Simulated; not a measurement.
CH5AlClFO

Input file:

```
crystal:
  periodic: [false, false, false]
  atoms:
    - { symbol: Al, position_ang: [-0.844378, 0.272648, 0.250025] }
    - { symbol: O, position_ang: [2.183932, 1.132459, 0.086948] }
    - { symbol: C, position_ang: [-0.936257, -1.424911, -0.681883] }
    - { symbol: F, position_ang: [-1.395399, 1.727388, -0.378435] }
    - { symbol: H, position_ang: [2.020329, 1.028928, 1.043487] }
    - { symbol: Cl, position_ang: [-0.196877, 0.475587, 2.345732] }
    - { symbol: H, position_ang: [2.036745, 2.090724, -0.041422] }
    - { symbol: H, position_ang: [-0.682449, -1.287745, -1.753604] }
    - { symbol: H, position_ang: [-0.228947, -2.155637, -0.242455] }
    - { symbol: H, position_ang: [-1.956898, -1.859641, -0.628494] }
basis:
  gaussian: { orbitals: def2-SVP }
hamiltonian:
  xc: revpbe
  dispersion: d4
relax:
  f_tol: 0.03
  max_steps: 50
output:
  orbitals: {}
```

Run with:

```sh
dft run input.yaml --threads 2 --pin off --max-ram 3072MiB --backend cpu --events-out ev --progress --plain --runs-dir out
```

The fields are those of the run's last geometry, not of the input's.

Method: RKS revPBE-D4/def2-SVP.

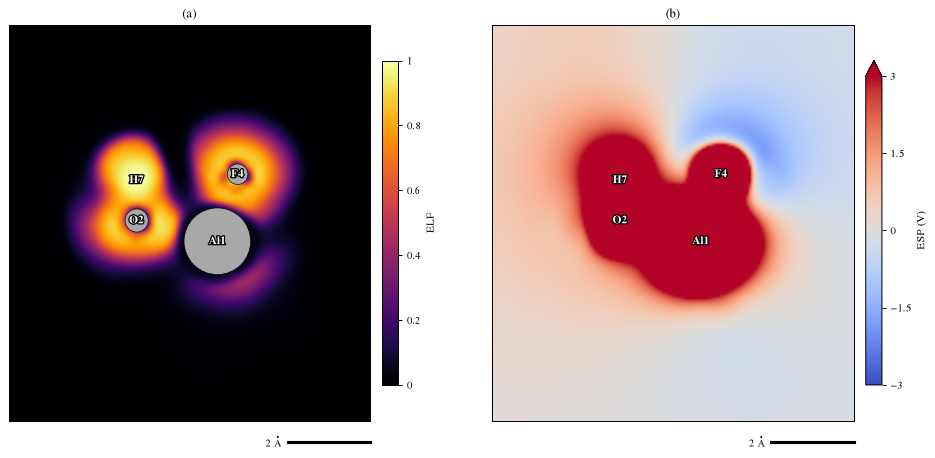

Figure 1. (a) electron localisation function; (b) molecular electrostatic potential on the plane of atoms Al1, O2 and H7. Grey discs cover the atomic cores in the ELF map.

Q: What do the fields say about this system?

A: The plane passes through Al, O, F and H nuclei.
Al–F (1.71 Å): the ELF peaks at about 0.85 in the valence shell of F, 0.6 Å from its nucleus, and is about 0.25 at the midpoint.
Al–O (2.03 Å): the ELF peaks at about 0.90 in the valence shell of O, 0.7 Å from its nucleus, and is about 0.55 at the midpoint.
O–H (0.98 Å): the ELF climbs to about 1 towards the hydrogen, as it does in any bond to H: a covalent bond by its length.
The ELF also peaks beside O2 and F4, away from the bonds: lone-pair regions.
In this plane, outside the dense part of the molecule, the potential is most negative (−1.8 V) near F4.

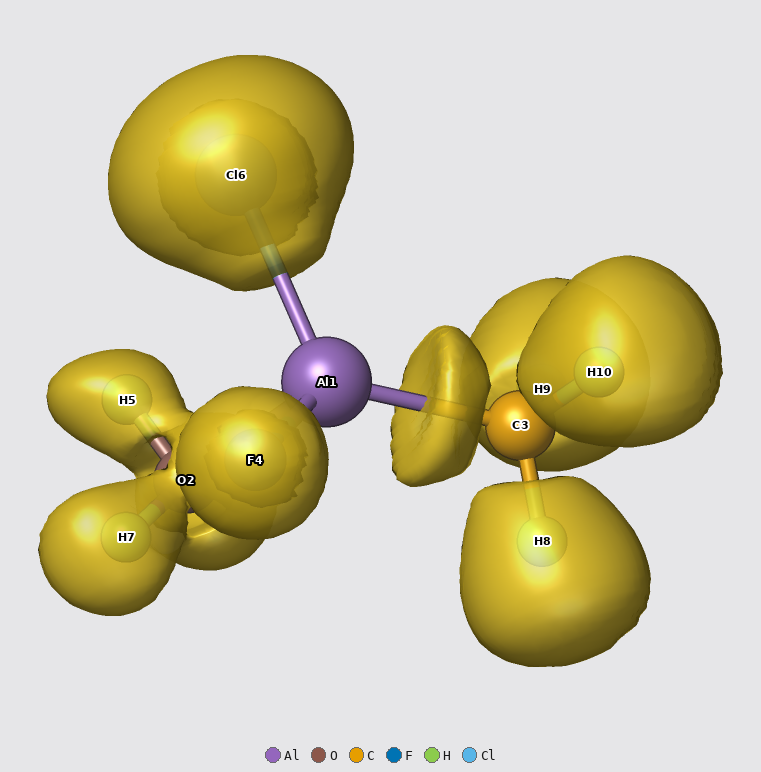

Figure 2. Isosurface of the electron localisation function at 0.8 (yellow), seen across its widest extent. Only the valence region is drawn (cores and ρ < 0.01 e/Å³ removed).

Q: Describe the localisation domains.

A: At this value the surface marks out one region between bonded Al–C atoms (shared pairs), three regions around hydrogen nuclei, one region on Cl in which the atom's valence shell and bonds are merged, one region wrapped around F (its valence shell) and one joined region spread over several atoms (H, O), in which their bonds and any lone pairs are merged.


 C–Al (1.95 Å): the ELF peaks at about 0.95 between the atoms (a polar covalent bond).

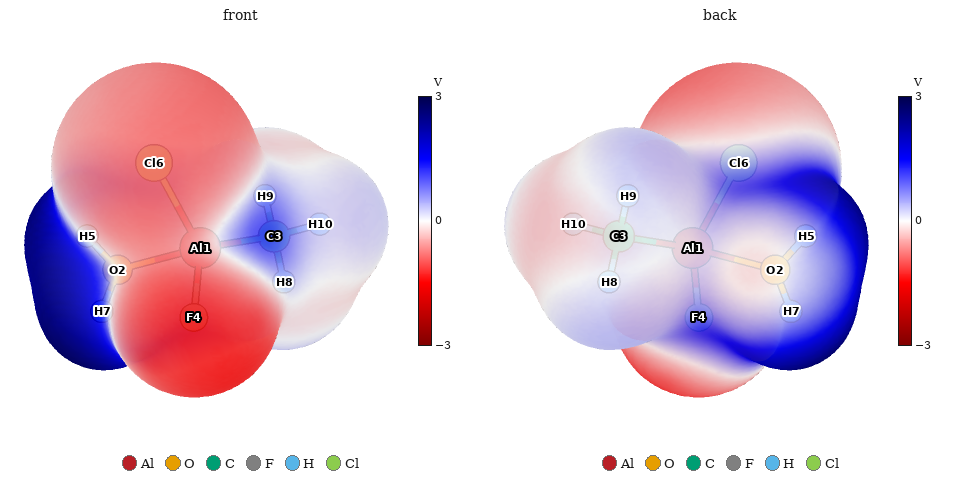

Figure 3. The molecular electrostatic potential painted on the density surface at 0.001 e/bohr³, seen from the front and from behind; the colour scale runs from red (negative) to blue (positive).

Q: Where is the surface potential most negative and most positive?

A: The most negative region (about −1.4 V, or −32 kcal/mol for a unit charge) lies over F4, the most positive (about +2.7 V, or +62 kcal/mol for a unit charge) over H7.

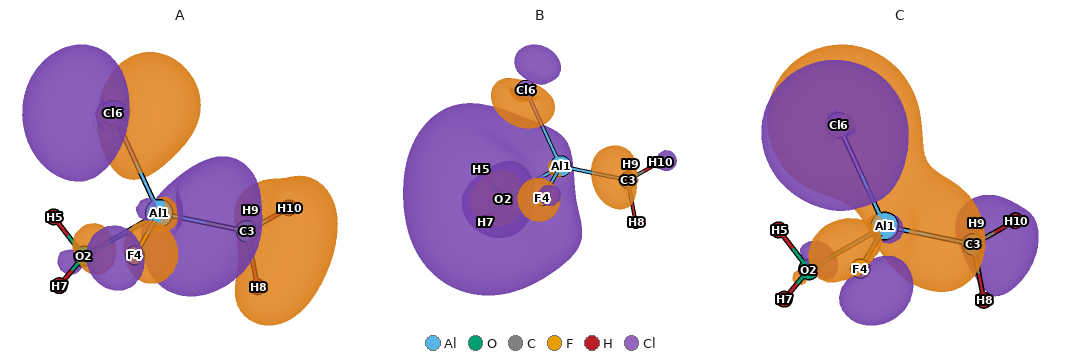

Figure 4. Three frontier orbitals at ±0.06 Å⁻³ᐟ² (orange and purple are the two phases), in no order.

Q: Order the three orbitals by energy and name them.

A: C is the HOMO−1 (−7.16 eV). It lies mainly on Cl6 (about 75 %), Al1 (about 10 %), F4 (about 10 %) and C3 (about 5 %); largely a lone pair of Cl6. A is the HOMO (−6.81 eV). Its weight (Hirshfeld) is mainly on Cl6 (about 35 %), C3 (about 35 %) and Al1 (about 15 %). B is the LUMO (−0.83 eV). It lies mainly on H7 (about 25 %), O2 (about 20 %), H5 (about 20 %) and Al1 (about 15 %).

Q: What is the HOMO–LUMO gap?

A: 5.98 eV between the orbital energies.

Run time: the revPBE-D4/def2-SVP relaxation behind this (10 atoms in its input) took 17 s of wall time on 2 threads of Intel Xeon Platinum 8488C (Sapphire Rapids), with a peak memory of 0.2 GiB. The host was shared with other jobs. The program was a development build.
